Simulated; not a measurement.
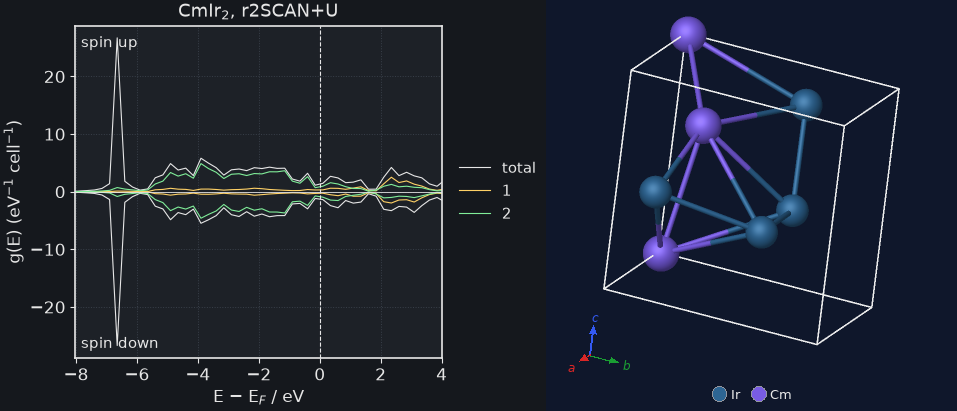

Density of states, beside the structure. Energies are counted from the Fermi level. The partial curves are projected on Löwdin-orthogonalised atomic shells. Spin-down states are drawn negative.

Structure: CmIr₂, space group P1, 6 atoms in the cell.

Computed with an electronic-structure code: DFT with r2SCAN, PAW plane waves, Ueff = 5.76 eV on Cm f; Ueff = 3.1 eV on Ir d, spin-polarised, 4×4×4 k mesh, 500 eV cutoff.

Question: Assign each number in the legend. The candidates: Cm 6d, Ir 5d.

Answer: 1 is Cm 6d; 2 is Ir 5d.

Question: What is the density of states at the Fermi level?

Answer: It is a metal. The density of states at the Fermi level is about 2.6 per eV and cell (mean within 0.25 eV), or 0.43 per atom.

This magnetic state lies 15 meV an atom above the lowest one found. The atoms aren't at rest in this cell (largest force 1.8 eV/Å), so the relaxed material can differ. The cell is at −7 GPa in this functional. Spin-orbit coupling is left out, which matters for Cm and Ir.

The run behind this (6 atoms in its input) took 4.4 min (wall time) on one thread (processor not recorded). The program was a development build.
